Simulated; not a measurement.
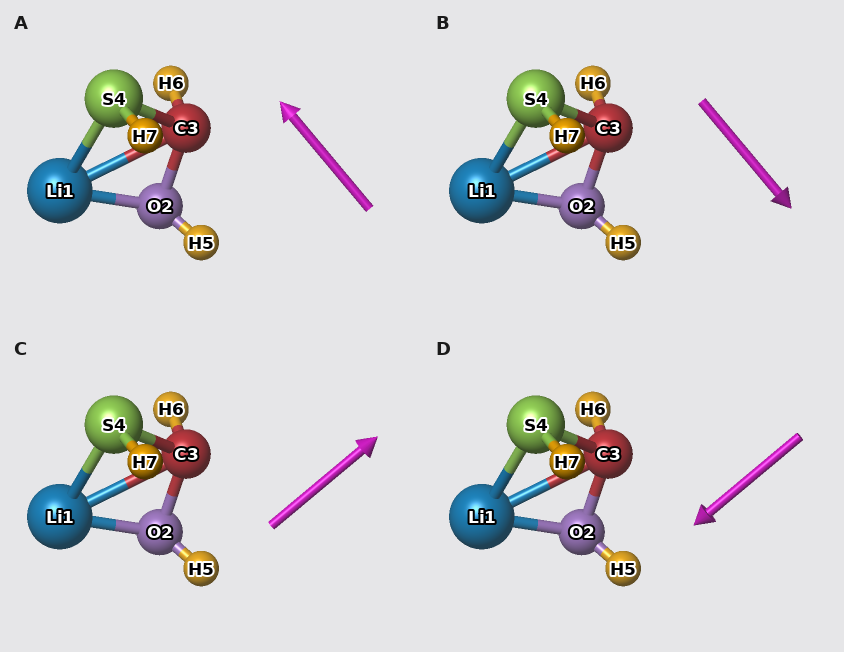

The same molecule four times, each with an arrow. Computed geometry: PBE-D4/def2-SVP optimisation. No frequency run is at hand to confirm it as a minimum. Method: RKS PBE-D4/def2-SVP.

**Which arrow points along the dipole moment, from the negative to the positive end?**

D. The dipole moment is 4.80 D; it points from the side of H6 to the side of Li1 (the outermost atoms at the two ends).

The run behind this (7 atoms in its input) took 21 s (wall time) on 2 threads of Arm Neoverse V1. The host was shared, and the program was a development build.
